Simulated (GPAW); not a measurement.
# Fe5 on Ru4 0001: parallel and opposed starts

Aim: find out whether Fe5 on Ru4 0001 carries moments, and which collinear order costs least.

Main program and level: GPAW 26.7.0; PBE; plane waves with GPAW's PAW setups, scalar-relativistic.

### Step 1. The starting structure

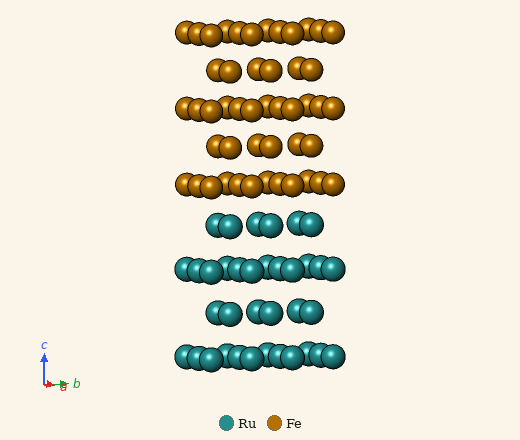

Start, viewed from the side, with the c axis up; ruthenium teal, iron orange. 2×3×1 cells are drawn. Some periodic images of atoms are drawn too.

The cell holds 9 atoms: 4 Ru and 5 Fe. Cell: a = 2.706 Å, b = 2.706 Å, c = 27.880 Å, α = 90.0°, β = 90.0°, γ = 120.0°. ideal sites on the substrate's mesh, layer spacings from atomic volumes, unrelaxed, 12 A of vacuum. Vacuum lies along c.

As a file:

```
Ru Fe
1.0
     2.70600    0.00000    0.00000
    -1.35300    2.34347    0.00000
     0.00000    0.00000   27.87974
Ru Fe
4 5
Direct
  0.00000 0.00000 0.21521
  0.33333 0.66667 0.29213
  0.00000 0.00000 0.36906
  0.33333 0.66667 0.44598
  0.00000 0.00000 0.51782
  0.33333 0.66667 0.58456
  0.00000 0.00000 0.65130
  0.33333 0.66667 0.71805
  0.00000 0.00000 0.78479
```

### Step 2. Start 1: ferro +++++

Parallel moments need no larger cell; this start tests for a ferromagnetic state only.

Contents of order1.py:

```python
import json
import numpy as np
from ase import Atoms
from ase.parallel import paropen, parprint
from gpaw import GPAW

atoms = Atoms(['Ru', 'Ru', 'Ru', 'Ru', 'Fe', 'Fe', 'Fe', 'Fe', 'Fe'],
    cell=[[2.706, 0.0, 0.0],
         [-1.353, 2.343465, 0.0],
         [0.0, 0.0, 27.879735]],
    scaled_positions=[[0.0, 0.0, 0.21521],
         [0.333333, 0.666667, 0.292134],
         [0.0, 0.0, 0.369059],
         [0.333333, 0.666667, 0.445983],
         [0.0, 0.0, 0.517817],
         [0.333333, 0.666667, 0.58456],
         [0.0, 0.0, 0.651303],
         [0.333333, 0.666667, 0.718047],
         [0.0, 0.0, 0.78479]],
    pbc=True,
    magmoms=[0.0, 0.0, 0.0, 0.0, 2.6, 2.6, 2.6, 2.6, 2.6])
atoms.calc = GPAW(mode={'name': 'pw', 'ecut': 450},
    xc='PBE',
    kpts={'size': (18, 18, 1), 'gamma': True},
    occupations={'name': 'fermi-dirac', 'width': 0.05},
    convergence={'density': 1e-05, 'energy': 1e-05},
    maxiter=200,
    mixer={'name': 'pulay', 'beta': 0.03, 'nmaxold': 8, 'weight': 100},
    symmetry={'tolerance': 1e-4},
    txt='order1.txt')
e = atoms.get_potential_energy(force_consistent=True)
res = {'free_energy': e, 'energy_sigma0': atoms.get_potential_energy(), 'fermi_energy': atoms.calc.get_fermi_level()}
res['moments'] = atoms.get_magnetic_moments().tolist()
res['total'] = atoms.get_magnetic_moment()
parprint('site moments (muB):', np.round(res['moments'], 3))
parprint(f"total moment: {res['total']:.3f} muB")
parprint(f'free energy: {e:.6f} eV')
atoms.calc.write('order1.gpw')
with paropen('results.json', 'w') as f:
    json.dump(res, f)
```

On the command line:

```console
> OMP_NUM_THREADS=1 mpirun -n 4 gpaw python order1.py > order1.log
```

Numbers of over 12 decimals in the logs are rounded to 6 here.

The program printed:

```text
site moments (muB): [-0.009  0.03  -0.05  -0.137  1.993  2.174  2.176  2.339  2.75 ]
total moment: 11.389 muB
free energy: -79.313827 eV

--- order1.txt ---
Input parameters:
  mode=PW(ecut=450),
  convergence={'density': 1e-05, 'energy': 1e-05},
  kpts=MonkhorstPack(size=(18, 18, 1), gamma=True),
  maxiter=200,
  mixer=Pulay(name='pulay', nmaxold=8, beta=0.03, weight=100, sigma=0.015, g_ss=None),
  occupations=Occupations(name='fermi-dirac', width=0.05),
  symmetry=Symmetry(tolerance=0.0001),
  xc=XC(name='PBE')

Diagonalizing LCAO Hamiltonian
Converting LCAO to pw mode

       Fe

        Fe

       Fe
        Fe

       Fe

        Ru

       Ru

        Ru

       Ru

Atoms  # Å, Bohr magnetons
|   | symbol |         x |        y |         z |    initial magnetic moments |
|---|--------|-----------|----------|-----------|-----------------------------|
| 0 |     Ru |  0.000000 | 0.000000 |  5.999998 | ( 0.0000,  0.0000,  0.0000) |
| 1 |     Ru | -0.000001 | 1.562311 |  8.144619 | ( 0.0000,  0.0000,  0.0000) |
| 2 |     Ru |  0.000000 | 0.000000 | 10.289267 | ( 0.0000,  0.0000,  0.0000) |
| 3 |     Ru | -0.000001 | 1.562311 | 12.433888 | ( 0.0000,  0.0000,  0.0000) |
| 4 |     Fe |  0.000000 | 0.000000 | 14.436601 | ( 0.0000,  0.0000,  2.6000) |
| 5 |     Fe | -0.000001 | 1.562311 | 16.297378 | ( 0.0000,  0.0000,  2.6000) |
| 6 |     Fe |  0.000000 | 0.000000 | 18.158155 | ( 0.0000,  0.0000,  2.6000) |
| 7 |     Fe | -0.000001 | 1.562311 | 20.018960 | ( 0.0000,  0.0000,  2.6000) |
| 8 |     Fe |  0.000000 | 0.000000 | 21.879737 | ( 0.0000,  0.0000,  2.6000) |

Unit cell  # Å
| periodic |         x |        y |         z |   lengths |     angles |
|----------|-----------|----------|-----------|-----------|------------|
|      yes |  2.706000 | 0.000000 |  0.000000 |  2.706000 |  90.000000 |
|      yes | -1.353000 | 2.343465 |  0.000000 |  2.706000 |  90.000000 |
|      yes |  0.000000 | 0.000000 | 27.879735 | 27.879735 | 119.999997 |

Number of symmetries: 6

BZ-sampling:
  Number of BZ points: 324
  Number of IBZ points: 37

  Monkhorst-Pack size: [18, 18, 1]
  Monkhorst-Pack shift: [0.027778, 0.027778, 0.0]

K-points  # in reciprocal-cell coordinates
|     |                                coordinates |     weight |
|-----|--------------------------------------------|------------|
|   0 | ( -0.00000000,  -0.00000000,   0.00000000) | 0.00308642 |
|   1 | (  0.05555556,  -0.00000000,   0.00000000) | 0.01851852 |
|   2 | (  0.11111111,  -0.05555556,   0.00000000) | 0.01851852 |
|   3 | (  0.11111111,  -0.00000000,   0.00000000) | 0.01851852 |
|   4 | (  0.16666667,  -0.05555556,   0.00000000) | 0.03703704 |
|   5 | (  0.16666667,  -0.00000000,   0.00000000) | 0.01851852 |
|   6 | (  0.22222222,  -0.11111111,   0.00000000) | 0.01851852 |
|   7 | (  0.22222222,  -0.05555556,   0.00000000) | 0.03703704 |
|   8 | (  0.22222222,  -0.00000000,   0.00000000) | 0.01851852 |
|   9 | (  0.27777778,  -0.11111111,   0.00000000) | 0.03703704 |
| ... |                                            |            |
|  36 | (  0.50000000,   0.50000000,   0.00000000) | 0.00925926 |

Plane wave coefficients: 3877
Cutoff: 450.000000 eV

Spin-components: 2 (collinear spins)
Bands:           75
Projectors:      54
Spin-degeneracy: 1
Datatype:        complex128

Parallelization:
  kpt:    4
  domain: 1
  band:   1

Density:
  Valence electrons: 104.0
  Components: 2
  Grid points: [ 14  14 140]
  Charge: 0.0  # |e|

Potential:
  Grid points: [ 14  14 140]

species:
  Ru:
    name:    Ruthenium
    Z:       44.0
    valence: 16
    core:    28
    charge:  0.0  # [|e|]
    compensation charges:
      type: gauss
      rc: 0.39  # [Å]
      lmax: 2
    cutoffs:
      filter: 2.16  # [Å]
      core: 1.30  # [Å]
    projectors
    | kind |    occ | energy [eV] | rcut [Å] |
    |------|--------|-------------|----------|
    |   4s |  2.000 |     -76.316 |    1.281 |
    |   5s |  1.000 |      -4.236 |    1.281 |
    |   4p |  6.000 |     -46.423 |    1.286 |
    |   5p |  0.000 |      -0.913 |    1.286 |
    |   4d |  7.000 |      -5.203 |    1.254 |
    |    d |        |      22.008 |    1.254 |

    Using partial waves for Ru as LCAO basis

  Fe:
    name:    Iron
    Z:       26.0
    valence: 8
    core:    18
    charge:  0.0  # [|e|]
    compensation charges:
      type: gauss
      rc: 0.33  # [Å]
      lmax: 2
    cutoffs:
      filter: 2.06  # [Å]
      core: 2.67  # [Å]
    projectors
    | kind |    occ | energy [eV] | rcut [Å] |
    |------|--------|-------------|----------|
    |   4s |  2.000 |      -5.291 |    1.164 |
    |   4p |  0.000 |      -1.326 |    1.058 |
    |   3d |  6.000 |      -7.505 |    1.058 |
    |    s |        |      21.920 |    1.164 |
    |    p |        |      25.885 |    1.058 |
    |    d |        |      19.706 |    1.058 |

    Using partial waves for Fe as LCAO basis

Reference energy: -666077.772931  # eV

eigensolver:
  PPCG
  Converge bands: occupied
  niter=2

density mixing:
  Pulay-Mixer
  Linear mixing parameters: 0.03
  Old densities: 8
  Fourier metric: weight=100, sigma=0.015

occupation numbers:
  Fermi-Dirac:
    width: 0.0500  # eV

poisson solver:
  ecut: 3600.000000  # eV

xc functional:
  name: PBE with 2 nearest neighbor stencil

convergence criteria:
- Maximum integral of absolute [dens]ity change: 1e-05 electrons / valence electron
- Maximum [total energy] change in last 3 cyles: 1e-05 eV / valence electron
- Maximum integral of absolute [eigenst]ate change: 4e-08 eV^2 / valence electron
maximum number of iterations: 200

SCF iterations
|iter     |      energy | eigst |  dens |  magmom |
|---------|-------------|-------|-------|---------|
|iter:   1|       0s | -106.140193 | +0.29 |       | +13.0205|
|iter:   2|      11s | -737.148965 | +1.63 | -0.50 | +12.7600|
|iter:   3|      21s | -128.660438 | +0.82 | -0.15 | +12.6571|
|iter:   4|      31s |  -87.888950 | +0.63 | -0.55 | +12.6698|
|iter:   5|      42s |  -86.815114 | -0.46 | -0.80 | +12.6688|
|iter:   6|      52s |  -86.869043 | -1.78 | -0.85 | +12.6654|
|iter:   7|      63s |  -82.950246 | -2.13 | -0.84 | +12.6651|
|iter:   8|      73s |  -82.180826 | -2.54 | -1.00 | +12.6578|
|iter:   9|      83s |  -82.213231 | -2.14 | -1.03 | +12.6528|
|iter:  10|      94s |  -81.131984 | -2.96 | -0.99 | +12.6030|
[... 65 iterations left out ...]
|iter:  76|     720s |  -79.259509c| -7.89c| -4.58 | +11.3938|
|iter:  77|     725s |  -79.259506c| -8.05c| -4.60 | +11.3930|
|iter:  78|     730s |  -79.259505c| -8.08c| -4.62 | +11.3923|
|iter:  79|     735s |  -79.259503c| -8.25c| -4.66 | +11.3924|
|iter:  80|     740s |  -79.259502c| -7.92c| -4.69 | +11.3915|
|iter:  81|     745s |  -79.259501c| -8.48c| -4.78 | +11.3912|
|iter:  82|     753s |  -79.259497c| -7.86c| -4.79 | +11.3897|
|iter:  83|     758s |  -79.259496c| -8.13c| -4.90 | +11.3891|
|iter:  84|     763s |  -79.259495c| -8.61c| -4.98 | +11.3890|
|iter:  85|     768s |  -79.259495c| -8.58c| -5.01c| +11.3887|

Converged in 85 steps
Energy contributions relative to reference atoms: (reference = -666077.772931)

Energy contributions:
  Kinetic:          27.708294
  Coulomb:         -35.919443
  Zero:             -0.023753
  External:          0.000000
  Xc:              -70.970259
  Entropy:          -0.108665
  Spinorbit:         0.000000
  ----------------------------
  Free energy:     -79.313827
  Extrapolated:    -79.259495

dipole moment: (-29.906556, -27.466797, 0.065547)  # |e|*Ang

Total magnetic moment: (0.000000, 0.000000, 11.388664)

Local magnetic moments
|        x |        y |         z |
|----------|----------|-----------|
| 0.000000 | 0.000000 | -0.008979 |  # Ru   0
| 0.000000 | 0.000000 |  0.029862 |  # Ru   1
| 0.000000 | 0.000000 | -0.049503 |  # Ru   2
| 0.000000 | 0.000000 | -0.137273 |  # Ru   3
| 0.000000 | 0.000000 |  1.992522 |  # Fe   4
| 0.000000 | 0.000000 |  2.174031 |  # Fe   5
| 0.000000 | 0.000000 |  2.175621 |  # Fe   6
| 0.000000 | 0.000000 |  2.339317 |  # Fe   7
| 0.000000 | 0.000000 |  2.750171 |  # Fe   8

Fermi level: 5.779
Eigenvalues  # (at kpt = [-0.000, -0.000, 0.000])
| band index |      eig [eV] | occ [0-1] |      eig [eV] | occ [0-1] |
|------------|---------------|-----------|---------------|-----------|
|          0 |       -67.413 |     1.000 |       -67.399 |     1.000 |
|        ... |               |           |               |           |
|         49 |         3.936 |     1.000 |         5.755 |     0.616 |
|         50 |         4.072 |     1.000 |         5.951 |     0.031 |
|         51 |         4.355 |     1.000 |         5.951 |     0.031 |
|         52 |         4.355 |     1.000 |         6.135 |     0.001 |
|         53 |         4.658 |     1.000 |         6.194 |     0.000 |
|         54 |         4.816 |     1.000 |         6.247 |     0.000 |
|         55 |         4.816 |     1.000 |         6.247 |     0.000 |
|         56 |         5.112 |     1.000 |         6.578 |     0.000 |
|         57 |         5.112 |     1.000 |         6.617 |     0.000 |
|         58 |         5.401 |     0.999 |         6.618 |     0.000 |
|         59 |         5.401 |     0.999 |         6.740 |     0.000 |
|         60 |         5.597 |     0.975 |         6.868 |     0.000 |
|         61 |         5.597 |     0.975 |         6.868 |     0.000 |
|         62 |         5.690 |     0.856 |         7.079 |     0.000 |
|         63 |         6.036 |     0.006 |         7.079 |     0.000 |
|        ... |               |           |               |           |
|         74 |        14.867 |     0.000 |        15.207 |     0.000 |

No gap
No difference between direct/indirect transitions
```

Elapsed: 13 min, on 4 MPI ranks of Arm Neoverse V1, shared host; peak memory 1.3 GiB.

Spin moment in the augmentation sphere by atom:

| atom | spin moment in the augmentation sphere (μB) |
| --- | --- |
| Ru1 | -0.01 |
| Ru2 | 0.03 |
| Ru3 | -0.05 |
| Ru4 | -0.14 |
| Fe5 | 1.99 |
| Fe6 | 2.17 |
| Fe7 | 2.18 |
| Fe8 | 2.34 |
| Fe9 | 2.75 |

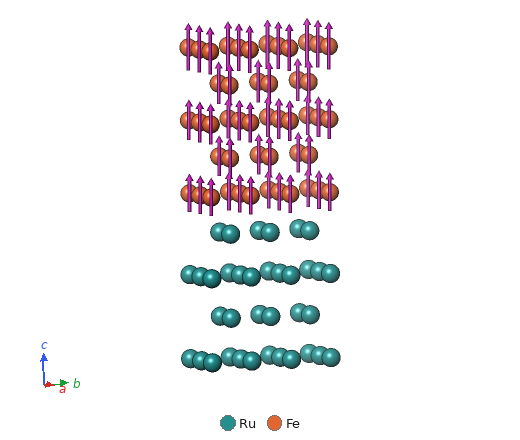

Spin moment in the augmentation sphere as arrows, the longest 2.75 μB. Up and down stand for the sign. Arrows give size and sign along the axis of quantisation, drawn up and down the page. 2×3×1 cells are drawn. Some periodic images of atoms are drawn too.

Read from the output:

| Quantity | Value |
| --- | --- |
| magnetization | 11.39 μB |
| final state | ferromagnetic |

After 85 cycles the largest moment stands at 2.75 μB.

(Part 1 of 2 ends here.)

[Logs and program files are shortened in this print: banners, set-up blocks, solver, clock and traceback lines can be left out without a mark of their own.]

[Logs are printed without paths, hosts, clocks, repeated set-up lines and the standing remarks that a program may print on its own settings, such as how far it seeks lower states.]

[Hosts, paths, dates, database ids (printed as entryN), source tags and the programs' standing remarks are cut or masked in the printed files.]

[Where a cell is said to come from a database of computed structures, the database is the Materials Project.]
